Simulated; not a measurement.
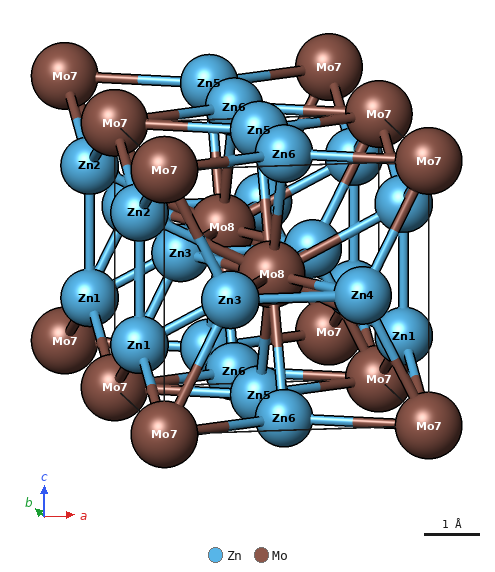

A crystal of Zn$_{3}$Mo (built on the A15_223 type), before the relaxation. Style: ball-and-stick. Shown: the cell of the calculation, repeated 1 × 2 × 1 with one cell outlined, slightly off an axis.

Method: DFT PBE, scalar-relativistic, plane waves, PAW; settings changed.

Input
```yaml
crystal:
  lattice:
    - [4.9053945174, 0.0, 0.0]
    - [0.0, 4.9053945174, 0.0]
    - [0.0, 0.0, 4.9053945174]
  atoms:
    - { symbol: Zn, position: [0.0, 0.5, 0.25] }
    - { symbol: Zn, position: [0.0, 0.5, 0.75] }
    - { symbol: Zn, position: [0.25, 0.0, 0.5] }
    - { symbol: Zn, position: [0.75, 0.0, 0.5] }
    - { symbol: Zn, position: [0.5, 0.75, 0.0] }
    - { symbol: Zn, position: [0.5, 0.25, 0.0] }
    - { symbol: Mo, position: [0.0, 0.0, 0.0] }
    - { symbol: Mo, position: [0.5, 0.5, 0.5] }
basis:
  ecutwfc: "33.1 Ry"
kpoints:
  mp_grid: { grid: [8, 8, 8] }
hamiltonian:
  xc: pbe
scf:
  occupations: { method: gaussian, width: 0.1 }
output:
  forces: true
  eigenvalues: true
  stress: true
relax:
  adjacent_minimum: "off"
  f_tol: 0.01
  max_steps: 80
  cell: { stress_tol: 0.05 }
```

Run as
```bash
dft run input.yaml --threads 1 --pin off --max-ram 2560MiB --backend cpu --events-out ev --progress --plain --runs-dir out
```

Question: Predict the outcome.

Answer: Over 2 accepted moves (3 points after the start) the energy falls by 5.0 meV per atom. All forces vanish by symmetry, so only the cell relaxes. The pressure goes from 3.68 to −0.02 GPa. At 1 point the geometry stayed and the basis and grid were re-selected for the new cell (energy shift of 0.2 meV per atom at most each time). No atom moves by more than 0.005 Å relative to the cell. The drawn cell changes as follows: a = b = c 4.905 → 4.955 Å (+1.0 %); the volume changes by +3.0 %. Some distances before and after: Zn1–Mo7 2.742 → 2.770 Å, Zn1–Zn2 2.453 → 2.477 Å. The space group stays Pm-3n (No. 223).

The structure at the end:

```xyz
8
Lattice="4.9546 0.0000 0.0000 0.0000 4.9546 0.0000 0.0000 0.0000 4.9546" Properties=species:S:1:pos:R:3 pbc="T T T"
Zn    4.9546    2.4773    1.2387
Zn    4.9546    2.4773    3.7160
Zn    1.2387    4.9546    2.4773
Zn    3.7160    4.9546    2.4773
Zn    2.4773    3.7160    4.9546
Zn    2.4773    1.2387    4.9546
Mo    4.9546    4.9546    4.9546
Mo    2.4773    2.4773    2.4773
```

After the run, drawn alike:

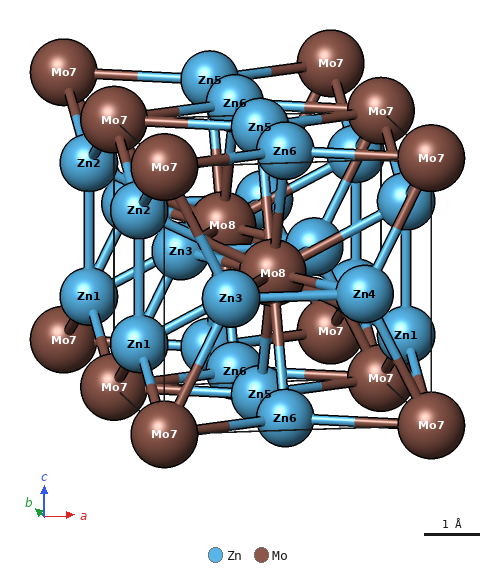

The run behind this (8 atoms in its input) took 63 s of wall time on one thread of Arm Neoverse V2, with a peak memory of 0.51 GiB. The host was shared, so the time is rough. The program was a development build.
